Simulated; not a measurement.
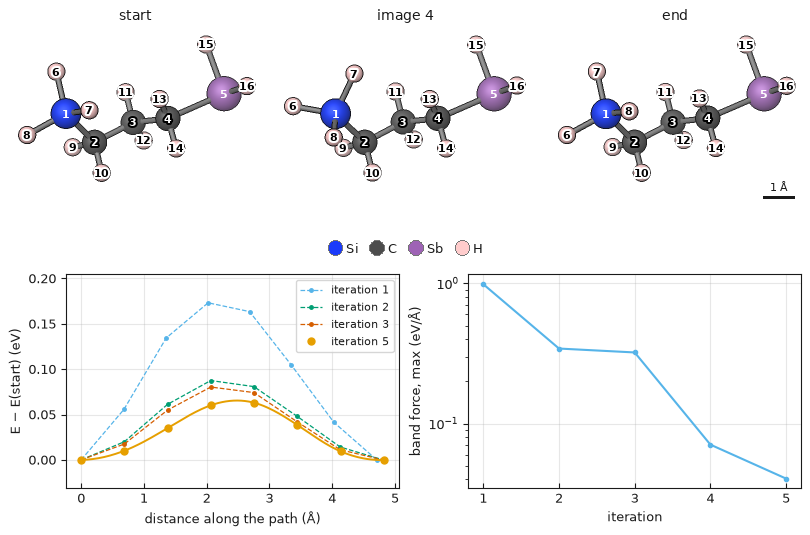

NEB run on C₃H₁₁SbSi. Images are numbered from 0 (start) to 7 (end). The plot follows the band through its iterations. The picture is a ball-and-stick view, seen from a free direction.

Level of theory: RKS B3LYP/def2-SVP.

Input file:
```yaml
crystal:
  periodic: [false, false, false]
  atoms:
    - { symbol: Si, position_ang: [-1.906808, -1.052443, -0.887042] }
    - { symbol: C, position_ang: [-0.041224, -1.365187, -0.715575] }
    - { symbol: C, position_ang: [0.856229, -0.144044, -0.423746] }
    - { symbol: C, position_ang: [0.619833, 0.497885, 0.945787] }
    - { symbol: Sb, position_ang: [2.026184, 2.158488, 1.376473] }
    - { symbol: H, position_ang: [-2.160945, 0.008001, -1.909858] }
    - { symbol: H, position_ang: [-2.535912, -0.619859, 0.396673] }
    - { symbol: H, position_ang: [-2.578826, -2.311057, -1.329326] }
    - { symbol: H, position_ang: [0.27969, -1.834245, -1.663702] }
    - { symbol: H, position_ang: [0.105951, -2.138325, 0.060942] }
    - { symbol: H, position_ang: [0.711728, 0.61072, -1.21815] }
    - { symbol: H, position_ang: [1.912312, -0.460156, -0.503443] }
    - { symbol: H, position_ang: [-0.401338, 0.894714, 1.045313] }
    - { symbol: H, position_ang: [0.766915, -0.237205, 1.754839] }
    - { symbol: H, position_ang: [1.190043, 3.277433, 0.360674] }
    - { symbol: H, position_ang: [1.133368, 2.69268, 2.754341] }
basis:
  gaussian: { orbitals: def2-SVP }
hamiltonian:
  xc: b3lyp
neb:
  order_check: false
  images: 6
  f_tol: 0.05
  max_iterations: 30
  initial_path: idpp
  climbing: false
  final_atoms:
    - { symbol: Si, position_ang: [-1.89746275, -1.03371013, -0.92357525] }
    - { symbol: C, position_ang: [-0.01491218, -1.2809212, -0.85860103] }
    - { symbol: C, position_ang: [0.8436931, -0.0591917, -0.46841377] }
    - { symbol: C, position_ang: [0.62991654, 0.42479342, 0.96803255] }
    - { symbol: Sb, position_ang: [1.99791988, 2.07353554, 1.54059551] }
    - { symbol: H, position_ang: [-2.5345513, -2.25794918, -1.49482781] }
    - { symbol: H, position_ang: [-2.23689839, 0.13160321, -1.796719] }
    - { symbol: H, position_ang: [-2.49007667, -0.79181033, 0.42600295] }
    - { symbol: H, position_ang: [0.2835045, -1.63089684, -1.86376353] }
    - { symbol: H, position_ang: [0.19519299, -2.1249697, -0.17614115] }
    - { symbol: H, position_ang: [0.64070296, 0.76698831, -1.17397364] }
    - { symbol: H, position_ang: [1.90810073, -0.31897105, -0.61406216] }
    - { symbol: H, position_ang: [-0.39969043, 0.77339623, 1.13798726] }
    - { symbol: H, position_ang: [0.82364201, -0.3879205, 1.68853707] }
    - { symbol: H, position_ang: [1.10199976, 3.26306359, 0.66536324] }
    - { symbol: H, position_ang: [1.12611926, 2.43036032, 2.98775876] }
```

Run as
```bash
dft run input.yaml --threads 2 --pin off --max-ram 3072MiB --backend cpu --events-out ev --progress --plain --runs-dir out
```

**Judge this run.**

The run is converged, with reservations. The band converged in 5 iterations. The largest component of the band force went from 0.99 to 0.041 eV/Å. No image climbed, so unless symmetry puts the highest image on the saddle point, the true maximum along this path can be higher. The first iteration put the highest image at 0.173 eV. The barrier is about 0.063 eV in both directions, with image 4 at the top; the ends have the same energy.

Run time: the B3LYP/def2-SVP path search behind this (16 atoms in its input) took 6.3 min of wall time on 2 threads of Arm Neoverse N1, with a peak memory of 0.44 GiB. The host was shared, and the program was a development build.
